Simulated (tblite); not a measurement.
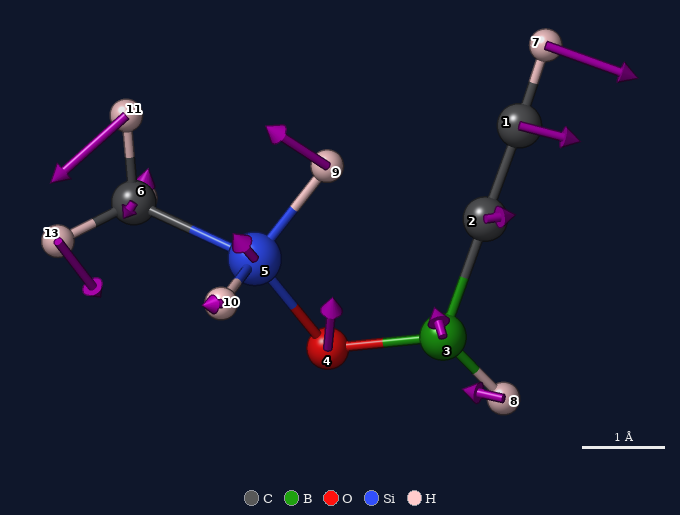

This is a relaxation of C3H7BOSi. The starting structure is drawn; purple arrows show the displacements, at their true length. The two geometries are superimposed by the best rigid fit.

The picture is a ball-and-stick view, seen at a tilt.

Level of theory: GFN2-xTB geometry optimisation, gas phase in tblite. 

### Atoms of which element are displaced furthest, and by how much?

Hydrogen: up to 1.26 Å, against 0.90 Å for oxygen.

### What happened in the run?

The largest move after the best rigid fit is that of an H atom, 1.26 Å. By element the largest moves are H 1.26 Å, O 0.90 Å, C 0.82 Å, Si 0.56 Å, B 0.46 Å. Near-neighbour distances that change, for instance: B–Si 2.554 → 2.865 Å, B–O 1.494 → 1.320 Å, O–Si 1.711 → 1.618 Å, C–H 1.128 → 1.086 Å. Among the angles between lasting bonds that change: B–O–Si 105.5° → 154.3°, O–Si–H 113.5° → 103.0°, H–C–H 115.4° → 107.5°. Among other motions, groups turn about C–Si by about 35°, O–Si by about 35°. After 120 geometry steps the energy has fallen by 158.3 kJ/mol. Cost: 0.65 s on 1 thread of Arm Neoverse V1 (shared host).
